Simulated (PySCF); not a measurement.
# How the numerical set-up moves the result for O³⁺

Aim: see how much the energy and properties of O³⁺ depend on the numerical set-up.

Program: PySCF 2.14.0. Level of theory: method and basis as typed in the scripts. These are calculated values, not measurements.

2 further runs of the same task are left out: 2 that didn't finish.

## 1. The atom

O³⁺: 1 atom, charge 3, spin multiplicity 2.

## 2. The run that the others are compared with

File input.py:

```python
from pyscf import gto, scf, mp

mol = gto.M(
    atom='O 0 0 0',
    basis='jorge-dzp-dkh',
    charge=3,
    spin=1,
    verbose=4,
)
mf = scf.UHF(mol)
mf = mf.sfx2c1e()
mf.kernel()
mp.MP2(mf, frozen=1).kernel()
mf.dip_moment()
print('orbital energies (hartree):', [e[max(0, n-3):n+3].round(4) for e, n in zip(mf.mo_energy, mol.nelec)])
```

Launch:

```bash
> OMP_NUM_THREADS=1 python input.py
```

Its log is not repeated here.

In short: E(SCF) = -71.123973 Eh, 7 cycles, E(MP2) − E(SCF) = -0.05103 Eh, ⟨S²⟩ = 0.753.

## 3. Cc-pvtz-dk

Run 1 changes basis set: jorge-dzp-dkh → cc-pvtz-dk.

input.py, as its differences from that of step 2:

```diff
@@ -4,3 +4,3 @@
     atom='O 0 0 0',
-    basis='jorge-dzp-dkh',
+    basis='cc-pvtz-dk',
     charge=3,
```

Launch:

```bash
> OMP_NUM_THREADS=1 python input.py
```

What it wrote:

```text
PySCF version 2.14.0

[INPUT] verbose = 4
[INPUT] num. atoms = 1
[INPUT] num. electrons = 5
[INPUT] charge = 3
[INPUT] spin (= nelec alpha-beta = 2S) = 1
[INPUT] symmetry False subgroup None
[INPUT] Mole.unit = angstrom
[INPUT] Symbol           X                Y                Z      unit          X                Y                Z       unit  Magmom
[INPUT]  1 O      0.000000000000   0.000000000000   0.000000000000 AA    0.000000000000   0.000000000000   0.000000000000 Bohr   0.0

nuclear repulsion = 0
number of shells = 9
number of NR pGTOs = 42
number of NR cGTOs = 30
basis = cc-pvtz-dk
ecp = {}

******** <class 'pyscf.x2c.sfx2c1e.sfX2C1eUHF'> ********
method = sfX2C1eUHF
initial guess = minao
damping factor = 0
level_shift factor = 0
DIIS = <class 'pyscf.scf.diis.CDIIS'>
diis_start_cycle = 1
diis_space = 8
diis_damp = 0
SCF conv_tol = 1e-09
SCF conv_tol_grad = None
SCF max_cycles = 50
direct_scf = True
direct_scf_tol = 1e-13
number electrons alpha = 3  beta = 2

******** <class 'pyscf.x2c.sfx2c1e.SpinFreeX2CHelper'> ********
approx = 1e
xuncontract = 1
Set gradient conv threshold to 3.16228e-05
init E= -74.3299973810081

[... the frontier-level lines of each cycle are left out ...]

cycle= 1 E= -70.7422779201363  delta_E= 3.59  |g|= 0.975  |ddm|= 0.769
cycle= 2 E= -71.1405706424434  delta_E= -0.398  |g|= 0.136  |ddm|= 0.567
cycle= 3 E= -71.1473159030063  delta_E= -0.00675  |g|= 0.0222  |ddm|= 0.0892
cycle= 4 E= -71.1475176439875  delta_E= -0.000202  |g|= 0.00292  |ddm|= 0.0134
cycle= 5 E= -71.1475209913606  delta_E= -3.35e-06  |g|= 0.000168  |ddm|= 0.00213
cycle= 6 E= -71.1475209991085  delta_E= -7.75e-09  |g|= 1.38e-05  |ddm|= 9.83e-05
cycle= 7 E= -71.1475209991684  delta_E= -5.99e-11  |g|= 6.92e-07  |ddm|= 7.25e-06
Extra cycle  E= -71.1475209991685  delta_E= -1.42e-13  |g|= 1.6e-07  |ddm|= 4.5e-07
converged SCF energy = -71.1475209991685  <S^2> = 0.75287499  2S+1 = 2.0028729

******** <class 'pyscf.mp.ump2.UMP2'> ********
nocc = (np.int64(2), np.int64(1)), nmo = (29, 29)
frozen orbitals 1
E(UMP2) = -71.2084845484321  E_corr = -0.0609635492635724
E(SCS-UMP2) = -71.2174392775937  E_corr = -0.0699182784252038
E_corr(same-spin) = -0.00373613156663436
E_corr(oppo-spin) = -0.0572274176969381
Dipole moment(X, Y, Z, Debye):  0.00000,  0.00000,  0.00000
orbital energies (hartree): [array([-23.3902,  -3.3501,  -2.8662,  -1.9659,  -1.9659,  -0.5895]), array([-23.328 ,  -3.1503,  -1.9201,  -1.9201,  -1.8033])]
```

Run time: 0.83 s. Hardware: 1 thread of Arm Neoverse V1, shared host.

Outcome: E(SCF) = -71.147521 Eh (-0.6408 eV from the base), 7 cycles, E(MP2) − E(SCF) = -0.06096 Eh, ⟨S²⟩ = 0.753.

## 4. Cc-pvdz-dk

Run 2 changes basis set: jorge-dzp-dkh → cc-pvdz-dk.

input.py, as its differences from that of step 2:

```diff
@@ -4,3 +4,3 @@
     atom='O 0 0 0',
-    basis='jorge-dzp-dkh',
+    basis='cc-pvdz-dk',
     charge=3,
```

Launch:

```bash
> OMP_NUM_THREADS=1 python input.py
```

What it wrote:

```text
PySCF version 2.14.0

[INPUT] verbose = 4
[INPUT] num. atoms = 1
[INPUT] num. electrons = 5
[INPUT] charge = 3
[INPUT] spin (= nelec alpha-beta = 2S) = 1
[INPUT] symmetry False subgroup None
[INPUT] Mole.unit = angstrom
[INPUT] Symbol           X                Y                Z      unit          X                Y                Z       unit  Magmom
[INPUT]  1 O      0.000000000000   0.000000000000   0.000000000000 AA    0.000000000000   0.000000000000   0.000000000000 Bohr   0.0

nuclear repulsion = 0
number of shells = 5
number of NR pGTOs = 26
number of NR cGTOs = 14
basis = cc-pvdz-dk
ecp = {}

******** <class 'pyscf.x2c.sfx2c1e.sfX2C1eUHF'> ********
method = sfX2C1eUHF
initial guess = minao
damping factor = 0
level_shift factor = 0
DIIS = <class 'pyscf.scf.diis.CDIIS'>
diis_start_cycle = 1
diis_space = 8
diis_damp = 0
SCF conv_tol = 1e-09
SCF conv_tol_grad = None
SCF max_cycles = 50
direct_scf = True
direct_scf_tol = 1e-13
number electrons alpha = 3  beta = 2

******** <class 'pyscf.x2c.sfx2c1e.SpinFreeX2CHelper'> ********
approx = 1e
xuncontract = 1
Set gradient conv threshold to 3.16228e-05
init E= -74.3083501252805

[... the frontier-level lines of each cycle are left out ...]

cycle= 1 E= -70.7569032157263  delta_E= 3.55  |g|= 0.921  |ddm|= 1.04
cycle= 2 E= -71.1203952585998  delta_E= -0.363  |g|= 0.115  |ddm|= 0.734
cycle= 3 E= -71.1265338483779  delta_E= -0.00614  |g|= 0.0163  |ddm|= 0.0968
cycle= 4 E= -71.1266671930933  delta_E= -0.000133  |g|= 0.00112  |ddm|= 0.0169
cycle= 5 E= -71.1266677655902  delta_E= -5.72e-07  |g|= 8.35e-05  |ddm|= 0.00134
cycle= 6 E= -71.1266677683635  delta_E= -2.77e-09  |g|= 1.19e-06  |ddm|= 8.97e-05
cycle= 7 E= -71.1266677683639  delta_E= -3.84e-13  |g|= 1.52e-07  |ddm|= 4.19e-07
Extra cycle  E= -71.1266677683639  delta_E= 1.42e-14  |g|= 3.16e-08  |ddm|= 8.62e-08
converged SCF energy = -71.1266677683639  <S^2> = 0.75264913  2S+1 = 2.0026474

******** <class 'pyscf.mp.ump2.UMP2'> ********
nocc = (np.int64(2), np.int64(1)), nmo = (13, 13)
frozen orbitals 1
E(UMP2) = -71.1771379114864  E_corr = -0.0504701431224897
E(SCS-UMP2) = -71.1852413195161  E_corr = -0.0585735511522676
E_corr(same-spin) = -0.00229686991698476
E_corr(oppo-spin) = -0.048173273205505
Dipole moment(X, Y, Z, Debye): -0.00000, -0.00000, -0.00000
orbital energies (hartree): [array([-23.4373,  -3.3521,  -2.8635,  -1.9707,  -1.9707,  -0.4707]), array([-23.3787,  -3.1507,  -1.9231,  -1.9231,  -1.8071])]
```

It took 0.79 s on 1 thread of Arm Neoverse V1, shared host.

Outcome: E(SCF) = -71.126668 Eh (-0.0733 eV from the base), 7 cycles, E(MP2) − E(SCF) = -0.05047 Eh, ⟨S²⟩ = 0.753.

## 5. X2c-svpall

Run 3 changes basis set: jorge-dzp-dkh → x2c-svpall.

input.py, as its differences from that of step 2:

```diff
@@ -4,3 +4,3 @@
     atom='O 0 0 0',
-    basis='jorge-dzp-dkh',
+    basis='x2c-svpall',
     charge=3,
```

Launch:

```bash
> OMP_NUM_THREADS=1 python input.py
```

What it wrote:

```text
PySCF version 2.14.0

[INPUT] verbose = 4
[INPUT] num. atoms = 1
[INPUT] num. electrons = 5
[INPUT] charge = 3
[INPUT] spin (= nelec alpha-beta = 2S) = 1
[INPUT] symmetry False subgroup None
[INPUT] Mole.unit = angstrom
[INPUT] Symbol           X                Y                Z      unit          X                Y                Z       unit  Magmom
[INPUT]  1 O      0.000000000000   0.000000000000   0.000000000000 AA    0.000000000000   0.000000000000   0.000000000000 Bohr   0.0

nuclear repulsion = 0
number of shells = 3
number of NR pGTOs = 24
number of NR cGTOs = 14
basis = x2c-svpall
ecp = {}

******** <class 'pyscf.x2c.sfx2c1e.sfX2C1eUHF'> ********
method = sfX2C1eUHF
initial guess = minao
damping factor = 0
level_shift factor = 0
DIIS = <class 'pyscf.scf.diis.CDIIS'>
diis_start_cycle = 1
diis_space = 8
diis_damp = 0
SCF conv_tol = 1e-09
SCF conv_tol_grad = None
SCF max_cycles = 50
direct_scf = True
direct_scf_tol = 1e-13
number electrons alpha = 3  beta = 2

******** <class 'pyscf.x2c.sfx2c1e.SpinFreeX2CHelper'> ********
approx = 1e
xuncontract = 1
Set gradient conv threshold to 3.16228e-05
init E= -74.2310157728266

[... the frontier-level lines of each cycle are left out ...]

cycle= 1 E= -70.6622771629316  delta_E= 3.57  |g|= 0.907  |ddm|= 1.03
cycle= 2 E= -71.0325846857679  delta_E= -0.37  |g|= 0.118  |ddm|= 0.878
cycle= 3 E= -71.0390810407454  delta_E= -0.0065  |g|= 0.0146  |ddm|= 0.111
cycle= 4 E= -71.0391892146029  delta_E= -0.000108  |g|= 0.00116  |ddm|= 0.0175
cycle= 5 E= -71.0391898838779  delta_E= -6.69e-07  |g|= 6.89e-05  |ddm|= 0.0019
cycle= 6 E= -71.0391898859017  delta_E= -2.02e-09  |g|= 1.3e-06  |ddm|= 0.000102
cycle= 7 E= -71.0391898859021  delta_E= -4.26e-13  |g|= 1.43e-07  |ddm|= 7.32e-07
Extra cycle  E= -71.0391898859021  delta_E= -2.84e-14  |g|= 2.99e-08  |ddm|= 1.07e-07
converged SCF energy = -71.0391898859021  <S^2> = 0.75266246  2S+1 = 2.0026607

******** <class 'pyscf.mp.ump2.UMP2'> ********
nocc = (np.int64(2), np.int64(1)), nmo = (13, 13)
frozen orbitals 1
E(UMP2) = -71.0894124220278  E_corr = -0.0502225361256505
E(SCS-UMP2) = -71.0975226840771  E_corr = -0.0583327981749332
E_corr(same-spin) = -0.00223182135674708
E_corr(oppo-spin) = -0.0479907147689035
Dipole moment(X, Y, Z, Debye):  0.00000, -0.00000, -0.00000
orbital energies (hartree): [array([-23.4247,  -3.3225,  -2.8722,  -1.9779,  -1.9779,  -0.554 ]), array([-23.3656,  -3.1239,  -1.9305,  -1.9305,  -1.8142])]
```

Wall time 0.92 s (1 thread of Arm Neoverse V1, shared host).

Result: E(SCF) = -71.039190 Eh (+2.3071 eV from the base), 7 cycles, E(MP2) − E(SCF) = -0.05022 Eh, ⟨S²⟩ = 0.753.

## 6. Aug-cc-pvdz (X2C off)

Run 4 changes basis set: jorge-dzp-dkh → aug-cc-pvdz; spin-free X2C: on → off.

input.py, as its differences from that of step 2:

```diff
@@ -4,3 +4,3 @@
     atom='O 0 0 0',
-    basis='jorge-dzp-dkh',
+    basis='aug-cc-pvdz',
     charge=3,
@@ -10,3 +10,2 @@
 mf = scf.UHF(mol)
-mf = mf.sfx2c1e()
 mf.kernel()
```

Launch:

```bash
> OMP_NUM_THREADS=1 python input.py
```

What it wrote:

```text
PySCF version 2.14.0

[INPUT] verbose = 4
[INPUT] num. atoms = 1
[INPUT] num. electrons = 5
[INPUT] charge = 3
[INPUT] spin (= nelec alpha-beta = 2S) = 1
[INPUT] symmetry False subgroup None
[INPUT] Mole.unit = angstrom
[INPUT] Symbol           X                Y                Z      unit          X                Y                Z       unit  Magmom
[INPUT]  1 O      0.000000000000   0.000000000000   0.000000000000 AA    0.000000000000   0.000000000000   0.000000000000 Bohr   0.0

nuclear repulsion = 0
number of shells = 8
number of NR pGTOs = 35
number of NR cGTOs = 23
basis = aug-cc-pvdz
ecp = {}

******** <class 'pyscf.scf.uhf.UHF'> ********
method = UHF
initial guess = minao
damping factor = 0
level_shift factor = 0
DIIS = <class 'pyscf.scf.diis.CDIIS'>
diis_start_cycle = 1
diis_space = 8
diis_damp = 0
SCF conv_tol = 1e-09
SCF conv_tol_grad = None
SCF max_cycles = 50
direct_scf = True
direct_scf_tol = 1e-13
number electrons alpha = 3  beta = 2
Set gradient conv threshold to 3.16228e-05
init E= -74.2662543112106

[... the frontier-level lines of each cycle are left out ...]

cycle= 1 E= -70.6628106391582  delta_E=  3.6  |g|= 0.951  |ddm|=    1
cycle= 2 E= -71.0686148883644  delta_E= -0.406  |g|= 0.121  |ddm|= 0.689
cycle= 3 E= -71.0755254777853  delta_E= -0.00691  |g|= 0.0176  |ddm|= 0.0906
cycle= 4 E= -71.0756741965017  delta_E= -0.000149  |g|= 0.00139  |ddm|= 0.0178
cycle= 5 E= -71.0756750942736  delta_E= -8.98e-07  |g|= 8.96e-05  |ddm|= 0.00158
cycle= 6 E= -71.0756750972922  delta_E= -3.02e-09  |g|= 4.25e-06  |ddm|= 9.13e-05
cycle= 7 E= -71.0756750972994  delta_E= -7.18e-12  |g|= 1.92e-07  |ddm|= 3.12e-06
Extra cycle  E= -71.0756750972994  delta_E= -2.84e-14  |g|= 3.92e-08  |ddm|= 1.07e-07
converged SCF energy = -71.0756750972994  <S^2> = 0.75276277  2S+1 = 2.0027609

******** <class 'pyscf.mp.ump2.UMP2'> ********
nocc = (np.int64(2), np.int64(1)), nmo = (22, 22)
frozen orbitals 1
E(UMP2) = -71.1264797746957  E_corr = -0.0508046773963333
E(SCS-UMP2) = -71.134621982798  E_corr = -0.0589468854986176
E_corr(same-spin) = -0.00232930081959508
E_corr(oppo-spin) = -0.0484753765767382

WARN: System has nonzero charge 3; the dipole moment is origin-dependent.
Location of origin: [0. 0. 0.]

Dipole moment(X, Y, Z, Debye): -0.00000, -0.00000, -0.00000
orbital energies (hartree): [array([-23.4252,  -3.3503,  -2.864 ,  -1.9718,  -1.9718,  -0.7729]), array([-23.3669,  -3.1493,  -1.9244,  -1.9244,  -1.8082])]
```

Wall time 0.82 s (1 thread of Arm Neoverse V1, shared host).

This run: E(SCF) = -71.075675 Eh, 7 cycles, E(MP2) − E(SCF) = -0.05080 Eh, ⟨S²⟩ = 0.753.

## 7. Density fitting auto

Run 5 changes density fitting: none → auto.

input.py, as its differences from that of step 2:

```diff
@@ -11,2 +11,3 @@
 mf = mf.sfx2c1e()
+mf = mf.density_fit()
 mf.kernel()
```

Launch:

```bash
> OMP_NUM_THREADS=1 python input.py
```

What it wrote:

```text
PySCF version 2.14.0

[INPUT] verbose = 4
[INPUT] num. atoms = 1
[INPUT] num. electrons = 5
[INPUT] charge = 3
[INPUT] spin (= nelec alpha-beta = 2S) = 1
[INPUT] symmetry False subgroup None
[INPUT] Mole.unit = angstrom
[INPUT] Symbol           X                Y                Z      unit          X                Y                Z       unit  Magmom
[INPUT]  1 O      0.000000000000   0.000000000000   0.000000000000 AA    0.000000000000   0.000000000000   0.000000000000 Bohr   0.0

nuclear repulsion = 0
number of shells = 7
number of NR pGTOs = 29
number of NR cGTOs = 15
basis = jorge-dzp-dkh
ecp = {}

******** <class 'pyscf.df.df_jk.DFsfX2C1eUHF'> ********
method = DFsfX2C1eUHF
initial guess = minao
damping factor = 0
level_shift factor = 0
DIIS = <class 'pyscf.scf.diis.CDIIS'>
diis_start_cycle = 1
diis_space = 8
diis_damp = 0
SCF conv_tol = 1e-09
SCF conv_tol_grad = None
SCF max_cycles = 50
direct_scf = False
number electrons alpha = 3  beta = 2

******** <class 'pyscf.x2c.sfx2c1e.SpinFreeX2CHelper'> ********
approx = 1e
xuncontract = 1
Set gradient conv threshold to 3.16228e-05
******** <class 'pyscf.df.df.DF'> ********
auxbasis = None
ETB for O: l = 0, exps = 0.6076459 * 2^n , n = 0..14
ETB for O: l = 1, exps = 0.5090648651724592 * 2^n , n = 0..11
ETB for O: l = 2, exps = 0.42647706 * 2^n , n = 0..8
ETB for O: l = 3, exps = 1.0326154190239287 * 2^n , n = 0..3
ETB for O: l = 4, exps = 2.50023906 * 2^n , n = 0..0

WARN: Even tempered Gaussians are generated as DF auxbasis for  O

init E= -74.3267515405506

[... the frontier-level lines of each cycle are left out ...]

cycle= 1 E= -70.7435707805434  delta_E= 3.58  |g|= 0.933  |ddm|=  1.1
cycle= 2 E= -71.1180841120481  delta_E= -0.375  |g|= 0.12  |ddm|= 0.843
cycle= 3 E= -71.1238528743658  delta_E= -0.00577  |g|= 0.0156  |ddm|= 0.103
cycle= 4 E= -71.1239702488398  delta_E= -0.000117  |g|= 0.00207  |ddm|= 0.0159
cycle= 5 E= -71.1239721744418  delta_E= -1.93e-06  |g|= 0.000129  |ddm|= 0.00265
cycle= 6 E= -71.1239721796922  delta_E= -5.25e-09  |g|= 4.87e-06  |ddm|= 0.000146
cycle= 7 E= -71.1239721797  delta_E= -7.74e-12  |g|= 3.03e-07  |ddm|= 4.92e-06
Extra cycle  E= -71.1239721797  delta_E= -4.26e-14  |g|= 5.93e-08  |ddm|= 2.57e-07
converged SCF energy = -71.1239721797  <S^2> = 0.75254674  2S+1 = 2.0025451

******** <class 'pyscf.mp.dfump2.DFUMP2'> ********
nocc = (np.int64(2), np.int64(1)), nmo = (14, 14)
frozen orbitals 1
E(DFUMP2) = -71.1749991132054  E_corr = -0.051026933505421
E(SCS-DFUMP2) = -71.1832167542272  E_corr = -0.0592445745271854
E_corr(same-spin) = -0.00229355270690737
E_corr(oppo-spin) = -0.0487333807985136
Dipole moment(X, Y, Z, Debye):  0.00000, -0.00000, -0.00000
orbital energies (hartree): [array([-23.4438,  -3.3626,  -2.8514,  -1.982 ,  -1.982 ,  -0.5871]), array([-23.3909,  -3.1626,  -1.9357,  -1.9357,  -1.821 ])]
```

It took 0.83 s on 1 thread of Arm Neoverse V1, shared host.

Result: E(SCF) = -71.123972 Eh (no change), 7 cycles, E(MP2) − E(SCF) = -0.05103 Eh, ⟨S²⟩ = 0.753.

## 8. Pcseg-1 (X2C off)

Run 6 changes basis set: jorge-dzp-dkh → pcseg-1; spin-free X2C: on → off.

input.py, as its differences from that of step 2:

```diff
@@ -4,3 +4,3 @@
     atom='O 0 0 0',
-    basis='jorge-dzp-dkh',
+    basis='pcseg-1',
     charge=3,
@@ -10,3 +10,2 @@
 mf = scf.UHF(mol)
-mf = mf.sfx2c1e()
 mf.kernel()
```

Launch:

```bash
> OMP_NUM_THREADS=1 python input.py
```

What it wrote:

```text
PySCF version 2.14.0

[INPUT] verbose = 4
[INPUT] num. atoms = 1
[INPUT] num. electrons = 5
[INPUT] charge = 3
[INPUT] spin (= nelec alpha-beta = 2S) = 1
[INPUT] symmetry False subgroup None
[INPUT] Mole.unit = angstrom
[INPUT] Symbol           X                Y                Z      unit          X                Y                Z       unit  Magmom
[INPUT]  1 O      0.000000000000   0.000000000000   0.000000000000 AA    0.000000000000   0.000000000000   0.000000000000 Bohr   0.0

nuclear repulsion = 0
number of shells = 3
number of NR pGTOs = 25
number of NR cGTOs = 14
basis = pcseg-1
ecp = {}

******** <class 'pyscf.scf.uhf.UHF'> ********
method = UHF
initial guess = minao
damping factor = 0
level_shift factor = 0
DIIS = <class 'pyscf.scf.diis.CDIIS'>
diis_start_cycle = 1
diis_space = 8
diis_damp = 0
SCF conv_tol = 1e-09
SCF conv_tol_grad = None
SCF max_cycles = 50
direct_scf = True
direct_scf_tol = 1e-13
number electrons alpha = 3  beta = 2
Set gradient conv threshold to 3.16228e-05
init E= -74.2286784464881

[... the frontier-level lines of each cycle are left out ...]

cycle= 1 E= -70.6510788096695  delta_E= 3.58  |g|= 0.948  |ddm|= 1.07
cycle= 2 E= -71.0486590854536  delta_E= -0.398  |g|= 0.115  |ddm|= 0.786
cycle= 3 E= -71.0549892186557  delta_E= -0.00633  |g|= 0.0159  |ddm|= 0.0976
cycle= 4 E= -71.0551203662059  delta_E= -0.000131  |g|= 0.00116  |ddm|= 0.017
cycle= 5 E= -71.0551209981437  delta_E= -6.32e-07  |g|= 8.51e-05  |ddm|= 0.00146
cycle= 6 E= -71.0551210011698  delta_E= -3.03e-09  |g|= 1.44e-06  |ddm|= 9.89e-05
cycle= 7 E= -71.0551210011704  delta_E= -5.83e-13  |g|= 1.7e-07  |ddm|= 6.66e-07
Extra cycle  E= -71.0551210011704  delta_E=    0  |g|= 3.61e-08  |ddm|= 9.72e-08
converged SCF energy = -71.0551210011704  <S^2> = 0.75263717  2S+1 = 2.0026354

******** <class 'pyscf.mp.ump2.UMP2'> ********
nocc = (np.int64(2), np.int64(1)), nmo = (13, 13)
frozen orbitals 1
E(UMP2) = -71.1028802892645  E_corr = -0.047759288094133
E(SCS-UMP2) = -71.1106384148283  E_corr = -0.0555174136578587
E_corr(same-spin) = -0.0020696908328087
E_corr(oppo-spin) = -0.0456895972613243

WARN: System has nonzero charge 3; the dipole moment is origin-dependent.
Location of origin: [0. 0. 0.]

Dipole moment(X, Y, Z, Debye): -0.00000,  0.00000, -0.00000
orbital energies (hartree): [array([-23.3953,  -3.3473,  -2.8589,  -1.9643,  -1.9643,  -0.5262]), array([-23.3348,  -3.1464,  -1.9162,  -1.9162,  -1.8013])]
```

Wall time 0.8 s (1 thread of Arm Neoverse V1, shared host).

Outcome: E(SCF) = -71.055121 Eh, 7 cycles, E(MP2) − E(SCF) = -0.04776 Eh, ⟨S²⟩ = 0.753.

## 9. Side by side

```csv
run,E(SCF) (hartree),from base (eV),cycles,"gap, α spin (eV)",functions,after the SCF
base,-71.123973,0,7,23.66,15,"MP2 correlation -1.389 eV, core frozen"
cc-pvtz-dk,-71.147521,-0.6408,7,24.50,30,"MP2 correlation -1.659 eV, core frozen"
cc-pvdz-dk,-71.126668,-0.0733,7,24.29,14,"MP2 correlation -1.373 eV, core frozen"
x2c-svpall,-71.039190,+2.3071,7,24.34,14,"MP2 correlation -1.367 eV, core frozen"
aug-cc-pvdz (X2C off),-71.075675,not comparable,7,24.28,23,"MP2 correlation -1.382 eV, core frozen"
density fitting auto,-71.123972,0.0000,7,23.66,15,"MP2 correlation -1.389 eV, core frozen"
pcseg-1 (X2C off),-71.055121,not comparable,7,24.34,14,"MP2 correlation -1.300 eV, core frozen"
```

Wall time on 1 thread of Arm Neoverse V1, shared host, start-up included: base 0.94 s; cc-pvtz-dk 0.83 s; cc-pvdz-dk 0.79 s; x2c-svpall 0.92 s; aug-cc-pvdz (X2C off) 0.82 s; density fitting auto 0.83 s; pcseg-1 (X2C off) 0.8 s.

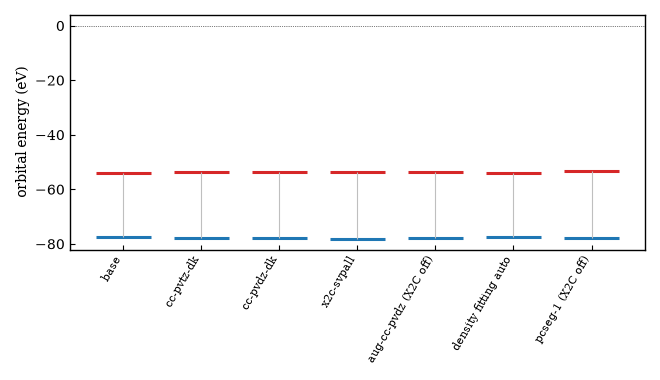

Frontier levels by run: filled blue, empty red. Open-shell runs show the α spin alone.

The SCF energy stays the same, to the digits that matter, with density fitting auto. Of the runs whose energies can be compared, “x2c-svpall” moves the SCF energy most (+2.307 eV). cc-pvtz-dk (30 functions) gives an energy 0.64 eV lower than jorge-dzp-dkh (15). cc-pvdz-dk (14 functions) gives an energy 0.07 eV lower than jorge-dzp-dkh (15); size alone doesn't order basis sets of different families. x2c-svpall (14 functions) gives an energy 2.31 eV higher than jorge-dzp-dkh (15).
